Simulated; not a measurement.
**A single-molecule junction: (CH2)2 chain with thiolate ends, between Cu (111) faces with adatoms**

Where do the molecule's levels lie against the Fermi level, and what passes?

Method: DFT PBE, plane waves, PAW; relaxation of a junction, electrodes held but for their tips, in the first sound run; inputs show where later runs differ.

## 1. The starting structure

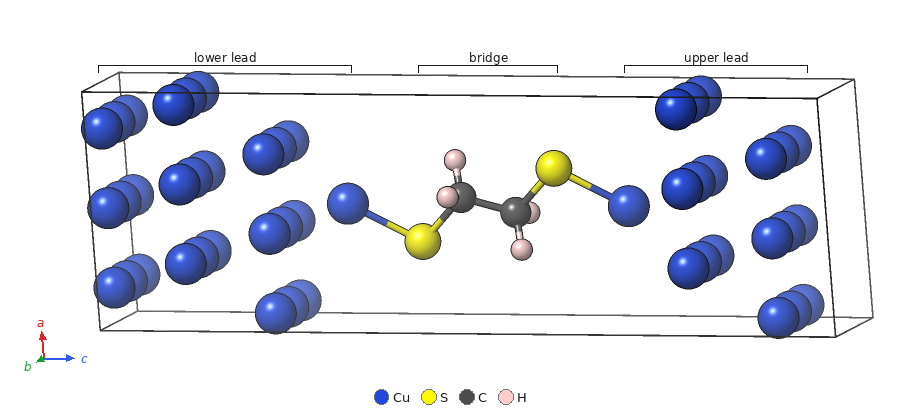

Start, viewed from the side, with the c axis across the page; copper blue, sulfur yellow, carbon dark grey, hydrogen pink.

The cell holds 55 atoms: 47 Cu, 2 S, 2 C and 4 H. Its edges and angles: a = 7.700 Å, b = 7.700 Å, c = 19.871 Å, α = 90.0°, β = 90.0°, γ = 60.0°. Electrodes: Cu (111) 3x3 face with an adatom; the apex atoms were set 7.589 Å apart; the free molecule is SCCS. Regions: lower lead, 28 atoms (28 Cu); bridge, 8 atoms (2 S, 2 C and 4 H); upper lead, 19 atoms (19 Cu). The structure is stacked along c, and the current runs across the ab planes.

## 2. Relaxation of the scattering region

The bridge and the electrodes' tips relax, while 45 atoms stay at the lead's spacing, so that the ends still repeat as a lead. A lower cutoff serves here, since only the geometry is wanted.

Contents of input.yaml:

```yaml
crystal:
  lattice:
    - [7.7003928471, 0.0, 0.0]
    - [3.8501964236, 6.6687358247, 0.0]
    - [0.0, 0.0, 19.8705302066]
  atoms:
    - { symbol: Cu, position: [0.833333333, 0.833333333, 0.0] }
    - { symbol: Cu, position: [0.833333333, 0.166666667, 0.0] }
    - { symbol: Cu, position: [0.833333333, 0.5, 0.0] }
    - { symbol: Cu, position: [0.166666667, 0.833333333, 0.0] }
    - { symbol: Cu, position: [0.166666667, 0.166666667, 0.0] }
    - { symbol: Cu, position: [0.166666667, 0.5, 0.0] }
    - { symbol: Cu, position: [0.5, 0.833333333, 0.0] }
    - { symbol: Cu, position: [0.5, 0.166666667, 0.0] }
    - { symbol: Cu, position: [0.5, 0.5, 0.0] }
    - { symbol: Cu, position: [0.944444444, 0.944444444, 0.105471845] }
    - { symbol: Cu, position: [0.944444444, 0.277777778, 0.105471845] }
    - { symbol: Cu, position: [0.944444444, 0.611111111, 0.105471845] }
    - { symbol: Cu, position: [0.277777778, 0.944444444, 0.105471845] }
    - { symbol: Cu, position: [0.277777778, 0.277777778, 0.105471845] }
    - { symbol: Cu, position: [0.277777778, 0.611111111, 0.105471845] }
    - { symbol: Cu, position: [0.611111111, 0.944444444, 0.105471845] }
    - { symbol: Cu, position: [0.611111111, 0.277777778, 0.105471845] }
    - { symbol: Cu, position: [0.611111111, 0.611111111, 0.105471845] }
    - { symbol: Cu, position: [0.055555556, 0.055555556, 0.21094369] }
    - { symbol: Cu, position: [0.055555556, 0.388888889, 0.21094369] }
    - { symbol: Cu, position: [0.055555556, 0.722222222, 0.21094369] }
    - { symbol: Cu, position: [0.388888889, 0.055555556, 0.21094369] }
    - { symbol: Cu, position: [0.388888889, 0.388888889, 0.21094369] }
    - { symbol: Cu, position: [0.388888889, 0.722222222, 0.21094369] }
    - { symbol: Cu, position: [0.722222222, 0.055555556, 0.21094369] }
    - { symbol: Cu, position: [0.722222222, 0.388888889, 0.21094369] }
    - { symbol: Cu, position: [0.722222222, 0.722222222, 0.21094369] }
    - { symbol: Cu, position: [0.5, 0.5, 0.309032505] }
    - { symbol: S, position: [0.344171708, 0.499999149, 0.407015863] }
    - { symbol: C, position: [0.530201719, 0.499999339, 0.463497822] }
    - { symbol: C, position: [0.469798634, 0.499999439, 0.536502124] }
    - { symbol: S, position: [0.655828722, 0.4999995, 0.592984078] }
    - { symbol: H, position: [0.54183761, 0.633079458, 0.452320309] }
    - { symbol: H, position: [0.674917865, 0.366919286, 0.452320391] }
    - { symbol: H, position: [0.325082502, 0.633079417, 0.547679605] }
    - { symbol: H, position: [0.458162666, 0.366919402, 0.547679635] }
    - { symbol: Cu, position: [0.5, 0.5, 0.690967495] }
    - { symbol: Cu, position: [0.277777778, 0.277777778, 0.78905631] }
    - { symbol: Cu, position: [0.277777778, 0.611111111, 0.78905631] }
    - { symbol: Cu, position: [0.277777778, 0.944444444, 0.78905631] }
    - { symbol: Cu, position: [0.611111111, 0.277777778, 0.78905631] }
    - { symbol: Cu, position: [0.611111111, 0.611111111, 0.78905631] }
    - { symbol: Cu, position: [0.611111111, 0.944444444, 0.78905631] }
    - { symbol: Cu, position: [0.944444444, 0.277777778, 0.78905631] }
    - { symbol: Cu, position: [0.944444444, 0.611111111, 0.78905631] }
    - { symbol: Cu, position: [0.944444444, 0.944444444, 0.78905631] }
    - { symbol: Cu, position: [0.388888889, 0.388888889, 0.894528155] }
    - { symbol: Cu, position: [0.388888889, 0.722222222, 0.894528155] }
    - { symbol: Cu, position: [0.388888889, 0.055555556, 0.894528155] }
    - { symbol: Cu, position: [0.722222222, 0.388888889, 0.894528155] }
    - { symbol: Cu, position: [0.722222222, 0.722222222, 0.894528155] }
    - { symbol: Cu, position: [0.722222222, 0.055555556, 0.894528155] }
    - { symbol: Cu, position: [0.055555556, 0.388888889, 0.894528155] }
    - { symbol: Cu, position: [0.055555556, 0.722222222, 0.894528155] }
    - { symbol: Cu, position: [0.055555556, 0.055555556, 0.894528155] }
kpoints:
  mp_grid: { grid: [2, 2, 1] }
scf:
  occupations: { method: fermi_dirac, width: 0.1 }
hamiltonian:
  xc: pbe
relax:
  constraints:
    - { sites: [0, 1, 2, 3, 4, 5, 6, 7, 8, 9, 10, 11, 12, 13, 14, 15, 16, 17, 18, 19, 20, 21, 22, 23, 24, 25, 26, 37, 38, 39, 40, 41, 42, 43, 44, 45, 46, 47, 48, 49, 50, 51, 52, 53, 54] }
  f_tol: 0.06
  max_steps: 35
basis:
  ecutwfc: "350 eV"
```

Run with:

```bash
dft run input.yaml --threads 8 --pin off --max-ram 20480MiB --backend cpu --events-out ev --progress --plain --runs-dir out
```

Numbers of over 12 decimals in the logs are rounded to 6 here.

The program printed:

```text
Warning: the atoms were moved onto the symmetric positions of the space group found under crystal.symmetry.tolerance 1.0e-5 (fractional; no operation is sought that the atoms, as they stand in a round, miss by more than twice it, and no atom is moved by as much as it), and the run uses the moved positions. Before a round's move an operation carried an atom to 8.02e-6 Å from where it should land, the largest such dist [...]
Warning: basis.ecutwfc = 350 eV is below the records' recommended 420 eV, and the density's cutoff is lower with it unless basis.ecutrho_ratio is high enough to keep the records' density cutoff: compare with a run at a higher cutoff
Engine: dft, x86_64-unknown-linux-gnu
Pseudopotentials: kind: paw
Pseudopotential: Cu, paw, valence charge 19, recommended cutoff 420 eV (normal), Cu.paw
Pseudopotential: S, paw, valence charge 6, recommended cutoff 420 eV (normal), S.paw
Pseudopotential: C, paw, valence charge 4, recommended cutoff 420 eV (normal), C.paw
Pseudopotential: H, paw, valence charge 1, recommended cutoff 420 eV (normal), H.paw
Functional definition: PBE
  parameter kappa = 0.804
  parameter beta = 0.066725
  exchange = pbe_x(kappa = kappa, mu = beta*pi^2/3)
  correlation = pbe_c(beta = beta)
Crystal: 55 atoms, lattice volume = 1020.389 Å³
Basis set: ecut = 350 eV, 15175 PW (Γ), exchange–correlation on 96×96×250 points (8 copies of the dense FFT grid, shifted against one another)
Bands: 551, of which v1, the nominal top of the filled ones, is band 459 counted from 1 (458 counted from 0)
Symmetry: 2 space group operations
Space group: P-1 (ITA 2), of the structure as read, at distance tolerance 1.0e-4 Å
k-points: 4
Non-local potential: Cu, projectors of the file, l = 0: 3, l = 1: 2, l = 2: 3, l = 3: 1
Non-local potential: S, projectors of the file, l = 0: 2, l = 1: 2, l = 2: 2
Non-local potential: C, projectors of the file, l = 0: 2, l = 1: 2, l = 2: 1
Non-local potential: H, projectors of the file, l = 0: 2, l = 1: 1
PAW form: soft (Blöchl's): semilocal exchange-correlation on the pseudo side does not see the compensation charge
PAW one-centre angular grid: Cu, 590 points (default); XC on 64 Gauss nodes
PAW one-centre angular grid: S, 110 points (default); XC on 64 Gauss nodes
PAW one-centre angular grid: C, 110 points (default); XC on 64 Gauss nodes
PAW one-centre angular grid: H, 110 points (default); XC on 64 Gauss nodes
Initial density: superposition of atomic densities (neutral atoms: chi_scale 0, normalization atom), corrected by the library's trained network
Initial wavefunctions: pseudopotential atomic-orbital guess
Functional: x = pbe(κ = 0.804, μ = 0.219515), c = pbe(β = 0.066725)
SCF iter   1: F=—  HF=-313742.378965 eV  |F-HF|=—  |Δ(HF+E_count)|=         —  Δρ=6.47e-3  dr2=1.68e0  ethr=1.77e-3  ⟨swp⟩=5.8  Hψ=8258  notcnv=0  defer=110
preconditioner: auto → LDOS  [metal: Δε(μ)=0.161 eV  Ē_g=8.625 eV  σ=0.100 eV  W_gap=0.34  n_scr=346 (ndim 8)  ℏωp=27.0 eV  f_vac=0.356  D(μ)=25.09/eV (n_scr^D=162)  β→1.0]
SCF iter   2: F=—  HF=-313742.406340 eV  |F-HF|=—  |Δ(HF+E_count)|=   2.74e-2  Δρ=1.31e-2  dr2=2.78e0  ethr=1.83e-4  ⟨swp⟩=2.2  Hψ=3703  notcnv=0  defer=259
SCF iter   3: F=—  HF=-313742.184145 eV  |F-HF|=—  |Δ(HF+E_count)|=   2.22e-1  Δρ=1.52e-3  dr2=5.39e-2  ethr=1.83e-4  ⟨swp⟩=2.2  Hψ=3583  notcnv=0  defer=259
SCF iter   4: F=—  HF=-313742.185683 eV  |F-HF|=—  |Δ(HF+E_count)|=   1.54e-3  Δρ=1.54e-3  dr2=4.76e-2  ethr=5.87e-6  ⟨swp⟩=2.0  Hψ=3042  notcnv=0  defer=259
SCF iter   5: F=—  HF=-313742.184328 eV  |F-HF|=—  |Δ(HF+E_count)|=   1.35e-3  Δρ=7.12e-4  dr2=1.84e-2  ethr=5.19e-6  ⟨swp⟩=1.8  Hψ=2298  notcnv=0  defer=259
SCF iter   6: F=—  HF=-313742.184062 eV  |F-HF|=—  |Δ(HF+E_count)|=   2.66e-4  Δρ=4.71e-4  dr2=4.04e-3  ethr=2.00e-6  ⟨swp⟩=1.5  Hψ=1947  notcnv=0  defer=259
SCF iter   7: F=—  HF=-313742.183851 eV  |F-HF|=—  |Δ(HF+E_count)|=   2.12e-4  Δρ=8.90e-5  dr2=1.41e-4  ethr=4.40e-7  ⟨swp⟩=2.0  Hψ=2985  notcnv=0  defer=258
SCF iter   8: F=-313742.183837 eV  HF=-313742.183858 eV  |F-HF|=2.04e-5  |Δ(HF+E_count)|=   7.27e-6  Δρ=4.37e-5  dr2=3.50e-5  ethr=9.81e-9  ⟨swp⟩=3.0  Hψ=7726  notcnv=0
SCF 1 converged in 8 iterations: F = -313742.183837 eV  dr2 = 3.50e-5
  greatest PAW one-centre occupation: 1.000 electrons in one spin orbital (limit 2), on the Cu atom at site 36 (counted from 0), in its partial waves of l = 0
relax step   1: F+E_penalty+E_count = -313742.18383743 eV  Δ(F+E_penalty+E_count) = +0.000e0 eV  max|allowed force component| = 1.183e0 eV/Å  Δτ_max = 0.0000 Å  (8 SCF iters, dr2 threshold 9.00e-5 eV, accepted)
Initial density: handed on by an earlier stage of this run
Initial wavefunctions: those handed on with the density
iter 1 solved again at ethr=2.34e-5 eV; its pass at ethr=3.10e-3 eV (dr2=2.14e-1 eV) is discarded
SCF iter   1: F=—  HF=-313742.447295 eV  |F-HF|=—  |Δ(HF+E_count)|=         —  Δρ=6.25e-3  dr2=2.15e-1  ethr=2.34e-5  ⟨swp⟩=1.8  Hψ=8071  notcnv=0  defer=249
preconditioner: auto → LDOS  [metal: Δε(μ)=0.150 eV  Ē_g=8.703 eV  σ=0.100 eV  W_gap=0.35  n_scr=346 (ndim 8)  ℏωp=27.0 eV  f_vac=0.356  D(μ)=28.22/eV (n_scr^D=188)  β→1.0]
SCF iter   2: F=—  HF=-313742.430412 eV  |F-HF|=—  |Δ(HF+E_count)|=   1.69e-2  Δρ=2.62e-3  dr2=7.39e-2  ethr=2.34e-5  ⟨swp⟩=3.0  Hψ=4112  notcnv=0  defer=249
SCF iter   3: F=—  HF=-313742.414798 eV  |F-HF|=—  |Δ(HF+E_count)|=   1.56e-2  Δρ=2.27e-3  dr2=4.31e-2  ethr=8.06e-6  ⟨swp⟩=3.0  Hψ=4270  notcnv=0  defer=249
SCF iter   4: F=—  HF=-313742.409784 eV  |F-HF|=—  |Δ(HF+E_count)|=   5.01e-3  Δρ=7.64e-4  dr2=6.79e-3  ethr=4.70e-6  ⟨swp⟩=2.0  Hψ=3620  notcnv=0  defer=249
SCF iter   5: F=—  HF=-313742.409029 eV  |F-HF|=—  |Δ(HF+E_count)|=   7.56e-4  Δρ=5.41e-4  dr2=2.29e-3  ethr=7.41e-7  ⟨swp⟩=3.0  Hψ=3050  notcnv=0  defer=249
SCF iter   6: F=—  HF=-313742.408818 eV  |F-HF|=—  |Δ(HF+E_count)|=   2.11e-4  Δρ=1.59e-4  dr2=2.72e-4  ethr=2.50e-7  ⟨swp⟩=2.0  Hψ=2994  notcnv=0  defer=249
SCF iter   7: F=-313742.408854 eV  HF=-313742.408848 eV  |F-HF|=5.99e-6  |Δ(HF+E_count)|=   3.02e-5  Δρ=4.76e-5  dr2=1.81e-5  ethr=9.53e-9  ⟨swp⟩=3.0  Hψ=7806  notcnv=0
SCF 2 converged in 7 iterations: F = -313742.408854 eV  dr2 = 1.81e-5
  greatest PAW one-centre occupation: 1.000 electrons in one spin orbital (limit 2), on the Cu atom at site 43 (counted from 0), in its partial waves of l = 0
relax step   2: F+E_penalty+E_count = -313742.40885416 eV  Δ(F+E_penalty+E_count) = -2.250e-1 eV  max|allowed force component| = 6.134e-1 eV/Å  Δτ_max = 0.1143 Å  (7 SCF iters, dr2 threshold 8.74e-5 eV, accepted)
[...]
SCF converged after 5 iterations
Free energy (F): -313742.476834 eV
Harris-Foulkes:  -313742.476834 eV  (|F-HF|=4.31e-9)
Internal energy: -313741.547509 eV  (E = F + TS)
E sigma→0 (E₀):  -313742.012171 eV
Entropy (-TS):   -0.929325 eV (-16.897 meV/atom)
Fermi energy:    7.533859 eV
--- Per-component energies (eV) ---
  E_band       = -25011.537479
  E_kinetic    = 14518.303882
  E_local      = -1060463.243281  (includes V_loc(G=0)·N_el)
  E_nonlocal   = 18556.623092
  E_hartree    = 514786.358239
  E_xc         = -4505.953181
  E_vxc        = -5731.195701  (∫ρ·V_xc dr)
  E_paw        = -79659.435575  (= ΣΔE_a)
  E_vpaw       = -21464.733784  (= ΣTr[D̂ρ^β])
  E_aug_tail   = 0.046120  (compensation charges beyond the density's cutoff)
  E_ewald      = 283025.753195
  E_smearing   = -0.929325  (= −TS)
  E_closure    = 0.000000  (closes the sum)
  Σ components = -313742.476834   (vs F -313742.476834, Δ=0.00e0)
--- Forces (eV/Å), atoms counted from 1 ---
  atom   1  Cu    -0.00915611     0.00297995     0.00690664
  atom   2  Cu     0.00274948    -0.00780793     0.00349998
  atom   3  Cu     0.00693198     0.00111235     0.01218977
  atom   4  Cu    -0.00274948     0.00780793    -0.00349998
  atom   5  Cu     0.00915611    -0.00297995    -0.00690664
  atom   6  Cu    -0.00693198    -0.00111235    -0.01218977
  atom   7  Cu     0.00879817     0.01701915     0.00489289
  atom   8  Cu    -0.00879817    -0.01701915    -0.00489289
  atom   9  Cu     0.00000000     0.00000000     0.00000000
  atom  10  Cu     0.00033453     0.00535740    -0.01094507
  atom  11  Cu    -0.01509007    -0.00490581    -0.04808791
  atom  12  Cu    -0.00404937     0.01416634    -0.01616412
  atom  13  Cu    -0.01202786    -0.02142433    -0.02732893
  atom  14  Cu     0.02257417     0.01270179    -0.01220482
  atom  15  Cu     0.00143599     0.00406988    -0.14516359
  atom  16  Cu     0.01586229    -0.00849865    -0.00442544
  atom  17  Cu     0.00008422    -0.00780184    -0.17133576
  atom  18  Cu     0.00337255     0.00497608    -0.17906136
  atom  19  Cu     0.01092162     0.01684391    -0.11047654
  atom  20  Cu    -0.02187830    -0.01725302    -0.09743016
  atom  21  Cu    -0.01453968     0.01563696    -0.02524913
  atom  22  Cu    -0.02107055     0.00335120    -0.09588869
  atom  23  Cu    -0.07526094    -0.10515342    -0.10067097
  atom  24  Cu     0.07611091     0.11810909    -0.04170043
  atom  25  Cu     0.00654573     0.02489731    -0.00387985
  atom  26  Cu     0.09712680    -0.03165940    -0.03128837
  atom  27  Cu    -0.05814957    -0.03831530     0.02415132
  atom  28  Cu    -0.02591415     0.02006258     0.01527597
  atom  29  S      0.01734977    -0.00897032    -0.02552443
  atom  30  C     -0.00211729     0.00422671     0.04516625
  atom  31  C      0.00211729    -0.00422671    -0.04516625
  atom  32  S     -0.01734977     0.00897032     0.02552443
  atom  33  H     -0.01436736    -0.01249680    -0.00333546
  atom  34  H     -0.01227461     0.01218798    -0.00395270
  atom  35  H      0.01227461    -0.01218798     0.00395270
  atom  36  H      0.01436736     0.01249680     0.00333546
  atom  37  Cu     0.02591415    -0.02006258    -0.01527597
  atom  38  Cu     0.05814957     0.03831530    -0.02415132
  atom  39  Cu    -0.09712680     0.03165940     0.03128837
  atom  40  Cu    -0.00654573    -0.02489731     0.00387985
[...]
atom  44  Cu     0.01453968    -0.01563696     0.02524913
  atom  45  Cu     0.02187830     0.01725302     0.09743016
  atom  46  Cu    -0.01092162    -0.01684391     0.11047654
  atom  47  Cu    -0.00337255    -0.00497608     0.17906136
  atom  48  Cu    -0.00008422     0.00780184     0.17133576
  atom  49  Cu    -0.01586229     0.00849865     0.00442544
  atom  50  Cu    -0.00143599    -0.00406988     0.14516359
  atom  51  Cu    -0.02257417    -0.01270179     0.01220482
  atom  52  Cu     0.01202786     0.02142433     0.02732893
  atom  53  Cu     0.00404937    -0.01416634     0.01616412
  atom  54  Cu     0.01509007     0.00490581     0.04808791
  atom  55  Cu    -0.00033453    -0.00535740     0.01094507
  max |Σ_I F_I| component: 2.78e-16 eV/Å
--- Relaxed structure (5 steps of the walk, 5 accepted, 0 SCFs on fresh bases) ---
  F+E_penalty+E_count = -313742.47683402 eV   max|allowed force component| = 4.517e-2 eV/Å
  atoms:
    - { symbol: Cu, position: [0.833333, 0.833333333, 1.879809425134475e-17] }
    - { symbol: Cu, position: [0.833333, 0.166666667, 1.879809425134475e-17] }
    - { symbol: Cu, position: [0.833333, 0.5, 1.879809425134475e-17] }
    - { symbol: Cu, position: [0.166667, 0.833333333, 1.879809425134475e-17] }
    - { symbol: Cu, position: [0.166667, 0.166666667, 1.879809425134475e-17] }
    - { symbol: Cu, position: [0.166667, 0.5, 1.879809425134475e-17] }
    - { symbol: Cu, position: [0.500000, 0.833333333, 1.879809425134475e-17] }
    - { symbol: Cu, position: [0.500000, 0.166666667, 1.879809425134475e-17] }
    - { symbol: Cu, position: [0.5, 0.5, 1.879809425134475e-17] }
    - { symbol: Cu, position: [0.944444, 0.944444, 0.105472] }
    - { symbol: Cu, position: [0.944444, 0.277778, 0.105472] }
    - { symbol: Cu, position: [0.944444, 0.611111111, 0.105472] }
    - { symbol: Cu, position: [0.277778, 0.944444, 0.105472] }
    - { symbol: Cu, position: [0.277778, 0.277778, 0.105472] }
    - { symbol: Cu, position: [0.277778, 0.611111111, 0.105472] }
    - { symbol: Cu, position: [0.611111111, 0.944444, 0.105472] }
    - { symbol: Cu, position: [0.611111111, 0.277778, 0.105472] }
    - { symbol: Cu, position: [0.611111111, 0.611111111, 0.105472] }
    - { symbol: Cu, position: [0.055556, 0.055556, 0.210944] }
    - { symbol: Cu, position: [0.055556, 0.388888889, 0.210944] }
    - { symbol: Cu, position: [0.055556, 0.722222, 0.210944] }
    - { symbol: Cu, position: [0.388889, 0.055556, 0.210944] }
    - { symbol: Cu, position: [0.388889, 0.388888889, 0.210944] }
    - { symbol: Cu, position: [0.388889, 0.722222, 0.210944] }
    - { symbol: Cu, position: [0.722222, 0.055556, 0.210944] }
    - { symbol: Cu, position: [0.722222, 0.388888889, 0.210944] }
    - { symbol: Cu, position: [0.722222, 0.722222, 0.210944] }
    - { symbol: Cu, position: [0.497871, 0.501406, 0.307719] }
    - { symbol: S, position: [0.368681, 0.498902, 0.401964] }
    - { symbol: C, position: [0.541633, 0.501394, 0.465183] }
    - { symbol: C, position: [0.458367, 0.498606, 0.534817] }
    - { symbol: S, position: [0.631319, 0.501098, 0.598036] }
    - { symbol: H, position: [0.553739, 0.636791, 0.459180] }
    - { symbol: H, position: [0.691286, 0.369318, 0.458684] }
    - { symbol: H, position: [0.308714, 0.630682, 0.541316] }
    - { symbol: H, position: [0.446261, 0.363209, 0.540820] }
    - { symbol: Cu, position: [0.502129, 0.498594, 0.692281] }
    - { symbol: Cu, position: [0.277778, 0.277778, 0.78905631] }
    - { symbol: Cu, position: [0.277778, 0.611111111, 0.78905631] }
    - { symbol: Cu, position: [0.277778, 0.944444, 0.78905631] }
    - { symbol: Cu, position: [0.611111111, 0.277778, 0.78905631] }
    - { symbol: Cu, position: [0.611111111, 0.611111111, 0.78905631] }
    - { symbol: Cu, position: [0.611111111, 0.944444, 0.78905631] }
    - { symbol: Cu, position: [0.944444, 0.277778, 0.78905631] }
    - { symbol: Cu, position: [0.944444, 0.611111111, 0.78905631] }
    - { symbol: Cu, position: [0.944444, 0.944444, 0.78905631] }
    - { symbol: Cu, position: [0.388889, 0.388888889, 0.894528] }
    - { symbol: Cu, position: [0.388889, 0.722222, 0.894528] }
    - { symbol: Cu, position: [0.388889, 0.055556, 0.894528] }
    - { symbol: Cu, position: [0.722222, 0.388888889, 0.894528] }
    - { symbol: Cu, position: [0.722222, 0.722222, 0.894528] }
    - { symbol: Cu, position: [0.722222, 0.055556, 0.894528] }
    - { symbol: Cu, position: [0.055556, 0.388888889, 0.894528] }
    - { symbol: Cu, position: [0.055556, 0.722222, 0.894528] }
    - { symbol: Cu, position: [0.055556, 0.055556, 0.894528] }
```

Run time: 1.8 min. Hardware: 8 threads of Intel Xeon at 2.70GHz, shared host; peak memory 6.9 GiB; 13 min of CPU time.

This run has no spin polarisation although its electron count is odd.

[end of part 1 of 3]

[Logs are printed without paths, hosts, clocks, repeated set-up lines and the standing remarks that a program may print on its own settings, such as how far it seeks lower states.]

[Hosts, paths, dates, database ids (printed as entryN), source tags and the programs' standing remarks are cut or masked in the printed files.]
